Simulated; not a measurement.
# Rb3N (model cell, started as BiF3 type): a soft mode frozen in, part 2 of 3

Which phase does Rb3N (model cell, started as BiF3 type) fall into along its unstable mode, and how much energy does it gain?

DFT PBEsol, scalar-relativistic, plane waves, PAW.

So far, highest frequency on the path or at a solved wavevector (cm⁻¹): step 2 (phonons on a q mesh) 178. Also lowest frequency on the path (cm⁻¹): step 2 -90.1.

The structure was built from a prototype and need not be the compound's stable phase.

### Step 4. The mode frozen in, largest atomic shift 0.6 Å

The atoms are moved along the unstable eigenvector, the largest shift by 0.6 Å, with the cell fixed.

The input, input.yaml:

```yaml
crystal:
  lattice:
    - [0.0, -3.7842650156, -3.7842650156]
    - [0.0, 3.7842650156, -3.7842650156]
    - [7.5685300313, 0.0, 0.0]
  atoms:
    - { symbol: "N", position: [0.6121126737, 0.5, 0.5] }
    - { symbol: "N", position: [-0.1121126737, 0.0, 0.0] }
    - { symbol: Rb, position: [-0.0054374016, 0.5, 0.75] }
    - { symbol: Rb, position: [0.5054374016, 0.0, 0.25] }
    - { symbol: Rb, position: [-0.0054374016, 0.5, 0.25] }
    - { symbol: Rb, position: [0.5054374016, 0.0, 0.75] }
    - { symbol: Rb, position: [0.51213506, 0.5, 0.0] }
    - { symbol: Rb, position: [-0.01213506, 0.0, 0.5] }
kpoints:
  mp_grid: { grid: [6, 6, 4] }
hamiltonian:
  xc: pbesol
scf:
  occupations: { method: methfessel_paxton, width: 0.15 }
output:
  forces: true
  stress: true
  eigenvalues: true
```

Launch:

```sh
$ dft run input.yaml --threads 4 --pin off --max-ram 7168MiB --backend cpu --events-out ev --progress --plain --runs-dir out
```

Numbers of over 12 decimals in the logs are rounded to 6 here.

The program printed:

```text
[...]
Crystal: 8 atoms, lattice volume = 216.773 Å³
Basis set: ecut = 420 eV, 4185 PW (Γ), exchange–correlation on 72×72×108 points (8 copies of the dense FFT grid, shifted against one another)
Bands: 40, of which v1, the nominal top of the filled ones, is band 32 counted from 1 (31 counted from 0)
Symmetry: 8 space group operations
[...]
k-points: 48 of 144
[...]
k-point 0: bands = [... 28 lower, 6.9971, 7.0990, 7.1015, 7.1433, 7.6379, 9.1045, 9.1317, 9.3190, ... 3 higher]
  k-point 1: bands = [... 28 lower, 6.9571, 7.0306, 7.1368, 7.3311, 8.1567, 9.3682, 9.4143, 9.4926, ... 3 higher]
  k-point 2: bands = [... 28 lower, 7.0975, 7.0975, 7.1892, 7.1892, 9.1171, 9.1171, 9.6051, 9.6051, ... 3 higher]
  k-point 47: bands = [... 28 lower, 7.0505, 7.0505, 7.2345, 7.2345, 9.4934, 9.4934, 9.5092, 9.5092, ... 3 higher]
[key lines of the parts left out:]
SCF converged after 7 iterations
Free energy (F): -20052.545900 eV
Fermi energy:    7.393410 eV
P = ⅓ Tr σ = 0.8900 GPa (8.900 kbar)
```

Elapsed: 4.7 s, on 4 threads of Intel Xeon 6975P-C (Granite Rapids), shared host; peak memory 0.74 GiB.

Numbers from this step:

```
pressure                         : 0.8900 GPa
gap on the k-mesh                : 0.2507 eV
energy from the undistorted cell : -10.57 meV/atom
```

The energy, extrapolated to zero smearing, is -10.57 meV/atom against the undistorted cell.

The run ends at a pressure of 0.89 GPa, with forces up to 0.12 eV/Å.

### Step 5. Energy along the mode, all amplitudes (two of the runs are shown above)

An imaginary frequency means negative curvature, so the energy should fall and then rise again as anharmonic terms take over.

Numbers from this step:

- depth at the lowest point sampled: 10.57 meV/atom
- largest atomic shift at that point: 0.6 Å

The energy from the parent by largest atomic shift:

| largest atomic shift (Å) | energy from the parent (meV/atom) |
| --- | --- |
| 0.000 | 0 |
| 0.040 | -0.095 |
| 0.080 | -0.377 |
| 0.140 | -1.13 |
| 0.220 | -2.67 |
| 0.320 | -5.20 |
| 0.450 | -8.61 |
| 0.600 | -10.6 |

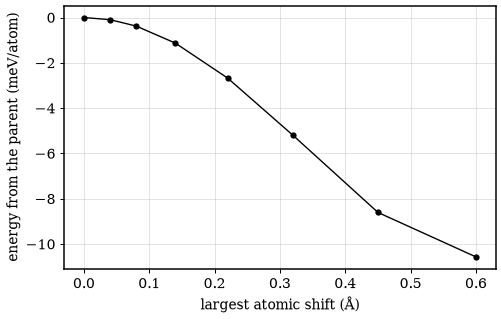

Energy from the parent, plotted against largest atomic shift.

Displacement at unit largest shift by atom:

| atom | x (Å) | y (Å) | z (Å) | size |
| --- | --- | --- | --- | --- |
| N1 | 0.000 | -0.707 | -0.707 | 1.000 |
| N2 | 0.000 | 0.707 | 0.707 | 1.000 |
| Rb3 | 0.000 | 0.034 | 0.034 | 0.048 |
| Rb4 | 0.000 | -0.034 | -0.034 | 0.048 |
| Rb5 | 0.000 | 0.034 | 0.034 | 0.048 |
| Rb6 | 0.000 | -0.034 | -0.034 | 0.048 |
| Rb7 | 0.000 | -0.077 | -0.077 | 0.109 |
| Rb8 | 0.000 | 0.077 | 0.077 | 0.109 |

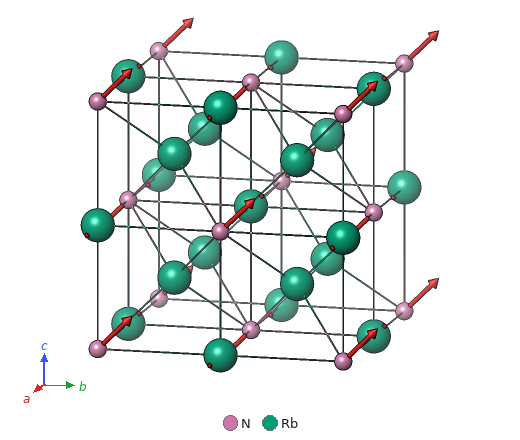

Displacement at unit largest shift as arrows, the longest 1.000 Å. Some periodic images of atoms are drawn too.

The lowest of the steps tried is the last one, at 0.6 Å, 10.6 meV/atom below the parent; the bottom of the well need not coincide with a step.

### Step 6. Relaxation from the frozen mode

Starting from the lowest point found, all atoms and the cell are let go, so that strain and other modes of the same symmetry can join in.

Edit input.yaml of step 4 so:

```diff
@@ -24 +24,6 @@
   eigenvalues: true
+relax:
+  adjacent_minimum: "off"
+  f_tol: 0.002
+  max_steps: 120
+  cell: { stress_tol: 0.03 }
```

The program printed:

```text
[...]
Crystal: 8 atoms, lattice volume = 216.773 Å³
Basis set: ecut = 420 eV, 4185 PW (Γ), exchange–correlation on 72×72×108 points (8 copies of the dense FFT grid, shifted against one another)
Bands: 40, of which v1, the nominal top of the filled ones, is band 32 counted from 1 (31 counted from 0)
Symmetry: 8 space group operations
[...]
k-points: 48 of 144
[...]
SCF iter   1: F=—  HF=-20052.714359 eV  |F-HF|=—  |Δ(HF+E_count)|=         —  Δρ=1.84e-2  dr2=1.36e0  ethr=1.77e-3  ⟨swp⟩=11.5  Hψ=10830  notcnv=0
[...]
SCF iter   7: F=-20052.545900 eV  HF=-20052.545900 eV  |F-HF|=1.25e-9  |Δ(HF+E_count)|=   9.03e-8  S|Δr|=    0.00e0  Δρ=1.33e-6  dr2=4.35e-9  ethr=1.56e-10  ⟨swp⟩=12.0  Hψ=9707  notcnv=0
SCF 1 converged in 7 iterations: F = -20052.545900 eV  dr2 = 4.35e-9
[...]
relax step   1: F+E_penalty+E_count = -20052.54590047 eV  Δ(F+E_penalty+E_count) = +0.000e0 eV  max|allowed force component| = 1.040e-1 eV/Å  Δτ_max = 0.0000 Å  P = +0.890 GPa  Ω = 216.773 Å³  (7 SCF iters, dr2 threshold 1.00e-7 eV, accepted)
Crystal: 8 atoms, lattice volume = 225.656 Å³
Basis set: ecut = 420 eV, 4411 PW (Γ), exchange–correlation on 72×72×108 points (8 copies of the dense FFT grid, shifted against one another)
[...]
SCF iter   8: F=-20052.702137 eV  HF=-20052.702137 eV  |F-HF|=2.27e-8  |Δ(HF+E_count)|=   7.60e-8  S|Δr|=    0.00e0  Δρ=4.51e-6  dr2=7.24e-8  ethr=1.25e-9  ⟨swp⟩=4.0  Hψ=6431  notcnv=0
SCF 2 converged in 8 iterations: F = -20052.702137 eV  dr2 = 7.24e-8
relax step   2: F+E_penalty+E_count = -20052.70213744 eV  Δ(F+E_penalty+E_count) = -1.562e-1 eV  max|allowed force component| = 1.769e-1 eV/Å  Δτ_max = 0.1624 Å  P = +0.227 GPa  Ω = 225.656 Å³  energy of the carried Pulay correction = -4.840e-3 eV  (8 SCF iters, dr2 threshold 8.00e-7 eV, accepted)
Crystal: 8 atoms, lattice volume = 233.093 Å³
Basis set: ecut = 420 eV, 4545 PW (Γ), exchange–correlation on 72×72×108 points (8 copies of the dense FFT grid, shifted against one another)
[...]
SCF iter   8: F=-20052.935551 eV  HF=-20052.935551 eV  |F-HF|=1.56e-8  |Δ(HF+E_count)|=   2.83e-8  S|Δr|=    0.00e0  Δρ=4.15e-6  dr2=8.07e-8  ethr=1.25e-9  ⟨swp⟩=7.9  Hψ=8644  notcnv=0
SCF 3 converged in 8 iterations: F = -20052.935551 eV  dr2 = 8.07e-8
[...]
relax step   3: F+E_penalty+E_count = -20052.93555061 eV  Δ(F+E_penalty+E_count) = -2.334e-1 eV  max|allowed force component| = 1.820e-1 eV/Å  Δτ_max = 0.1768 Å  P = +0.752 GPa  Ω = 233.093 Å³  energy of the carried Pulay correction = -8.746e-3 eV  (8 SCF iters, dr2 threshold 8.00e-7 eV, accepted)
[... from here on, the SCF cycles and remarks between the steps are left out ...]
relax step   4: F+E_penalty+E_count = -20053.16931344 eV  Δ(F+E_penalty+E_count) = -2.338e-1 eV  max|allowed force component| = 2.138e-1 eV/Å  Δτ_max = 0.1814 Å  P = +0.737 GPa  Ω = 240.323 Å³  energy of the carried Pulay correction = -1.242e-2 eV  (8 SCF iters, dr2 threshold 8.00e-7 eV, accepted)
relax step   5: F+E_penalty+E_count = -20053.40242568 eV  Δ(F+E_penalty+E_count) = -2.331e-1 eV  max|allowed force component| = 2.072e-1 eV/Å  Δτ_max = 0.0894 Å  P = +0.499 GPa  Ω = 247.180 Å³  energy of the carried Pulay correction = -1.580e-2 eV  (6 SCF iters, dr2 threshold 8.00e-7 eV, accepted)
relax step   6: F+E_penalty+E_count = -20053.71136959 eV  Δ(F+E_penalty+E_count) = -3.089e-1 eV  max|allowed force component| = 1.654e-1 eV/Å  Δτ_max = 0.1305 Å  P = +0.429 GPa  Ω = 251.977 Å³  energy of the carried Pulay correction = -1.811e-2 eV  (7 SCF iters, dr2 threshold 8.00e-7 eV, accepted)
relax step   7: F+E_penalty+E_count = -20053.96162052 eV  Δ(F+E_penalty+E_count) = -2.503e-1 eV  max|allowed force component| = 8.945e-2 eV/Å  Δτ_max = 0.2000 Å  P = +0.526 GPa  Ω = 252.908 Å³  energy of the carried Pulay correction = -1.855e-2 eV  (7 SCF iters, dr2 threshold 8.00e-7 eV, accepted)
relax step   8: F+E_penalty+E_count = -20054.06283617 eV  Δ(F+E_penalty+E_count) = -1.012e-1 eV  max|allowed force component| = 3.876e-2 eV/Å  Δτ_max = 0.1069 Å  P = +0.088 GPa  Ω = 258.263 Å³  energy of the carried Pulay correction = -2.106e-2 eV  (7 SCF iters, dr2 threshold 8.00e-7 eV, accepted)
relax step   9: F+E_penalty+E_count = -20054.07797261 eV  Δ(F+E_penalty+E_count) = -1.514e-2 eV  max|allowed force component| = 1.369e-2 eV/Å  Δτ_max = 0.0569 Å  P = +0.023 GPa  Ω = 258.383 Å³  energy of the carried Pulay correction = -2.112e-2 eV  (6 SCF iters, dr2 threshold 4.11e-7 eV, accepted)
relax step  10: F+E_penalty+E_count = -20054.07808401 eV  Δ(F+E_penalty+E_count) = -1.114e-4 eV  max|allowed force component| = 1.357e-2 eV/Å  Δτ_max = 0.0004 Å  P = +0.027 GPa  Ω = 258.294 Å³  energy of the carried Pulay correction = -2.108e-2 eV  (5 SCF iters, dr2 threshold 1.99e-8 eV, accepted)
relax step  11: F+E_penalty+E_count = -20054.07735335 eV  Δ(F+E_penalty+E_count) = +7.307e-4 eV  max|allowed force component| = 3.281e-2 eV/Å  Δτ_max = 0.0163 Å  P = -0.036 GPa  Ω = 258.094 Å³  energy of the carried Pulay correction = -2.098e-2 eV  (9 SCF iters, dr2 threshold 1.67e-8 eV, rejected (line search))
relax step  12: F+E_penalty+E_count = -20054.07841211 eV  Δ(F+E_penalty+E_count) = -3.281e-4 eV  max|allowed force component| = 1.777e-3 eV/Å  Δτ_max = 0.0047 Å  P = +0.006 GPa  Ω = 258.355 Å³  energy of the carried Pulay correction = -2.110e-2 eV  (11 SCF iters, accepted)
relax step  13: F+E_penalty+E_count = -20054.45378200 eV  Δ(F+E_penalty+E_count) = -3.754e-1 eV  max|allowed force component| = 1.176e-2 eV/Å  Δτ_max = 0.0000 Å  P = +1.159 GPa  Ω = 258.355 Å³  stress off target by 1.82e0 GPa  SCF on the basis re-selected at this cell (its energy is not comparable with the rows above)  (9 SCF iters)
relax step  14: F+E_penalty+E_count = -20054.54510199 eV  Δ(F+E_penalty+E_count) = -9.132e-2 eV  max|allowed force component| = 3.602e-2 eV/Å  Δτ_max = 0.0184 Å  P = +0.834 GPa  Ω = 266.626 Å³  energy of the carried Pulay correction = -3.696e-3 eV  (6 SCF iters, dr2 threshold 8.00e-7 eV, accepted)
relax step  15: F+E_penalty+E_count = -20054.64093251 eV  Δ(F+E_penalty+E_count) = -9.583e-2 eV  max|allowed force component| = 2.185e-2 eV/Å  Δτ_max = 0.0333 Å  P = +0.496 GPa  Ω = 277.771 Å³  energy of the carried Pulay correction = -8.490e-3 eV  (7 SCF iters, dr2 threshold 8.00e-7 eV, accepted)
[...]
relax step  20: F+E_penalty+E_count = -20054.72928535 eV  Δ(F+E_penalty+E_count) = -1.934e-4 eV  max|allowed force component| = 1.247e-3 eV/Å  Δτ_max = 0.0028 Å  P = -0.002 GPa  Ω = 304.597 Å³  energy of the carried Pulay correction = -1.932e-2 eV  (8 SCF iters, dr2 threshold 4.04e-9 eV, accepted)
relax step  21: F+E_penalty+E_count = -20054.80744559 eV  Δ(F+E_penalty+E_count) = -7.816e-2 eV  max|allowed force component| = 2.719e-3 eV/Å  Δτ_max = 0.0000 Å  P = +0.277 GPa  Ω = 304.597 Å³  stress off target by 4.34e-1 GPa  SCF on the basis re-selected at this cell (its energy is not comparable with the rows above)  (9 SCF iters)
relax step  22: F+E_penalty+E_count = -20054.83178947 eV  Δ(F+E_penalty+E_count) = -2.434e-2 eV  max|allowed force component| = 1.383e-2 eV/Å  Δτ_max = 0.0580 Å  P = +0.126 GPa  Ω = 322.455 Å³  energy of the carried Pulay correction = -8.665e-3 eV  (8 SCF iters, dr2 threshold 4.71e-7 eV, accepted)
relax step  23: F+E_penalty+E_count = -20054.83550034 eV  Δ(F+E_penalty+E_count) = -3.711e-3 eV  max|allowed force component| = 8.605e-3 eV/Å  Δτ_max = 0.0566 Å  P = -0.004 GPa  Ω = 333.301 Å³  energy of the carried Pulay correction = -1.582e-2 eV  (9 SCF iters, dr2 threshold 1.34e-7 eV, accepted)
relax step  24: F+E_penalty+E_count = -20054.83426477 eV  Δ(F+E_penalty+E_count) = +1.236e-3 eV  max|allowed force component| = 3.436e-3 eV/Å  Δτ_max = 0.0146 Å  P = +0.016 GPa  Ω = 336.591 Å³  energy of the carried Pulay correction = -1.832e-2 eV  (9 SCF iters, dr2 threshold 4.63e-9 eV, accepted)
relax step  25: F+E_penalty+E_count = -20054.83299565 eV  Δ(F+E_penalty+E_count) = +1.269e-3 eV  max|allowed force component| = 9.797e-4 eV/Å  Δτ_max = 0.0137 Å  P = +0.002 GPa  Ω = 338.555 Å³  energy of the carried Pulay correction = -1.989e-2 eV  (8 SCF iters, dr2 threshold 3.13e-9 eV, accepted)
relax step  26: F+E_penalty+E_count = -20054.83293075 eV  Δ(F+E_penalty+E_count) = +6.490e-5 eV  max|allowed force component| = 9.369e-4 eV/Å  Δτ_max = 0.0026 Å  P = -0.001 GPa  Ω = 338.650 Å³  energy of the carried Pulay correction = -1.997e-2 eV  (9 SCF iters, accepted)
relax step  27: F+E_penalty+E_count = -20054.86075702 eV  Δ(F+E_penalty+E_count) = -2.783e-2 eV  max|allowed force component| = 1.611e-3 eV/Å  Δτ_max = 0.0000 Å  P = +0.029 GPa  Ω = 338.650 Å³  stress off target by 1.05e-1 GPa  SCF on the basis re-selected at this cell (its energy is not comparable with the rows above)  (9 SCF iters)
relax step  28: F+E_penalty+E_count = -20054.86141444 eV  Δ(F+E_penalty+E_count) = -6.574e-4 eV  max|allowed force component| = 3.088e-2 eV/Å  Δτ_max = 0.0338 Å  P = -0.001 GPa  Ω = 344.647 Å³  energy of the carried Pulay correction = -2.287e-3 eV  (8 SCF iters, dr2 threshold 2.75e-8 eV, accepted)
relax step  29: F+E_penalty+E_count = -20054.85740237 eV  Δ(F+E_penalty+E_count) = +4.012e-3 eV  max|allowed force component| = 4.260e-2 eV/Å  Δτ_max = 0.0360 Å  P = +0.025 GPa  Ω = 352.701 Å³  energy of the carried Pulay correction = -5.780e-3 eV  (9 SCF iters, dr2 threshold 5.96e-8 eV, rejected (line search))
relax step  30: F+E_penalty+E_count = -20054.86164812 eV  Δ(F+E_penalty+E_count) = -2.337e-4 eV  max|allowed force component| = 1.663e-3 eV/Å  Δτ_max = 0.0123 Å  P = +0.007 GPa  Ω = 346.739 Å³  energy of the carried Pulay correction = -3.134e-3 eV  (12 SCF iters, accepted)
relax step  31: F+E_penalty+E_count = -20054.86105076 eV  Δ(F+E_penalty+E_count) = +5.974e-4 eV  max|allowed force component| = 1.789e-3 eV/Å  Δτ_max = 0.0134 Å  P = +0.003 GPa  Ω = 348.432 Å³  energy of the carried Pulay correction = -3.856e-3 eV  (11 SCF iters, accepted)
relax step  32: F+E_penalty+E_count = -20054.86589206 eV  Δ(F+E_penalty+E_count) = -4.841e-3 eV  max|allowed force component| = 1.613e-3 eV/Å  Δτ_max = 0.0000 Å  P = +0.009 GPa  Ω = 348.432 Å³  stress off target by 3.28e-2 GPa  SCF on the basis re-selected at this cell (its energy is not comparable with the rows above)  (9 SCF iters)
relax step  33: F+E_penalty+E_count = -20054.86524339 eV  Δ(F+E_penalty+E_count) = +6.487e-4 eV  max|allowed force component| = 4.359e-3 eV/Å  Δτ_max = 0.0119 Å  P = +0.001 GPa  Ω = 351.113 Å³  energy of the carried Pulay correction = -9.479e-4 eV  (9 SCF iters, dr2 threshold 2.69e-9 eV, accepted)
relax step  34: F+E_penalty+E_count = -20054.86511018 eV  Δ(F+E_penalty+E_count) = +1.332e-4 eV  max|allowed force component| = 4.521e-3 eV/Å  Δτ_max = 0.0052 Å  P = -0.003 GPa  Ω = 351.492 Å³  energy of the carried Pulay correction = -1.087e-3 eV  (8 SCF iters, dr2 threshold 1.19e-9 eV, accepted)
relax step  35: F+E_penalty+E_count = -20054.86520464 eV  Δ(F+E_penalty+E_count) = -9.447e-5 eV  max|allowed force component| = 2.732e-4 eV/Å  Δτ_max = 0.0023 Å  P = -0.000 GPa  Ω = 351.272 Å³  energy of the carried Pulay correction = -1.007e-3 eV  (7 SCF iters, dr2 threshold 1.28e-9 eV, accepted)
[...]
SCF iter   7: F=-20054.866288 eV  HF=-20054.866288 eV  |F-HF|=3.64e-12  |Δ(HF+E_count)|=  1.09e-11  S|Δr|=    0.00e0  Δρ=7.46e-8  dr2=1.79e-11  ethr=1.00e-12  ⟨swp⟩=8.0  Hψ=9968  notcnv=0
SCF 36 converged in 7 iterations: F = -20054.866288 eV  dr2 = 1.79e-11
relax step  36: F+E_penalty+E_count = -20054.86628832 eV  Δ(F+E_penalty+E_count) = -1.084e-3 eV  max|allowed force component| = 3.040e-4 eV/Å  Δτ_max = 0.0000 Å  P = +0.001 GPa  Ω = 351.272 Å³  stress off target by 5.81e-3 GPa  SCF on the basis re-selected at this cell (its energy is not comparable with the rows above)  (7 SCF iters)
[...]
SCF converged after 7 iterations
[...]
Free energy (F): -20054.866288 eV
[...]
Internal energy: -20054.883504 eV  (E = F + TS)
E sigma→0 (E₀):  -20054.870592 eV
Entropy (-TS):   0.017216 eV (2.152 meV/atom)
Fermi energy:    3.688812 eV
[...]
--- Forces (eV/Å), atoms counted from 1 ---
  atom   1  N     -0.00000000     0.00030403     0.00030403
  atom   2  N      0.00000000    -0.00030403    -0.00030403
  atom   3  Rb     0.00018081     0.00028707     0.00028707
  atom   4  Rb     0.00018081    -0.00028707    -0.00028707
  atom   5  Rb    -0.00018081     0.00028707     0.00028707
  atom   6  Rb    -0.00018081    -0.00028707    -0.00028707
  atom   7  Rb    -0.00000000    -0.00008506    -0.00008506
  atom   8  Rb     0.00000000     0.00008506     0.00008506
  max |Σ_I F_I| component: 1.73e-18 eV/Å
--- Stress (GPa, compression-positive) ---
        0.005810       0.000000      -0.000000
        0.000000      -0.002000      -0.001185
       -0.000000      -0.001185      -0.002000
  P = ⅓ Tr σ = 0.0006 GPa (0.006 kbar)
--- Band table (eV; the first three rows and the last of 48) ---
  k-point 0: bands = [... 28 lower, 2.9821, 3.2589, 3.2663, 3.6856, 3.6897, 4.1128, 4.3057, 5.5112, ... 4 higher]
  k-point 1: bands = [... 28 lower, 3.0305, 3.2285, 3.3388, 3.6862, 3.6891, 3.8342, 4.6517, 5.5633, ... 4 higher]
  k-point 2: bands = [... 28 lower, 3.1341, 3.1341, 3.5456, 3.5456, 3.6876, 3.6876, 5.1300, 5.1300, ... 4 higher]
  k-point 47: bands = [... 28 lower, 3.4072, 3.4072, 3.4663, 3.4663, 5.2747, 5.2747, 5.5966, 5.5966, ... 4 higher]
--- Relaxed structure (31 steps of the walk, 29 accepted, 5 SCFs on fresh bases) ---
  F+E_penalty+E_count = -20054.86628832 eV   max|allowed force component| = 3.040e-4 eV/Å   (the final SCF, on the basis selected at the relaxed cell)
  cell:  # Å, volume = 351.2725 Å³
    - [0, -5.396830, -5.396830]
    - [0, 2.726472, -2.726472]
    - [11.936426, 0, 0]
  atoms:
    - { symbol: N, position: [0.685525, 0.500000, 0.500000] }
    - { symbol: N, position: [-0.185525, 0.0, -2.6770096722259753e-19] }
    - { symbol: Rb, position: [-0.043576, 0.5, 0.853905] }
    - { symbol: Rb, position: [0.543576, 0.0, 0.353905] }
    - { symbol: Rb, position: [-0.043576, 0.5, 0.146095] }
    - { symbol: Rb, position: [0.543576, 0.0, 0.646095] }
    - { symbol: Rb, position: [0.548222, 0.500000, -2.677009672225975e-19] }
    - { symbol: Rb, position: [-0.048222, 0.0, 0.500000] }
```

It took 2.9 min on 4 threads; peak memory 1.1 GiB; 10 min of CPU time.

[end of part 2 of 3]

[Logs are printed without paths, hosts, clocks, repeated set-up lines and the standing remarks that a program may print on its own settings, such as how far it seeks lower states.]

[Hosts, paths, dates, database ids (printed as entryN), source tags and the programs' standing remarks are cut or masked in the printed files.]
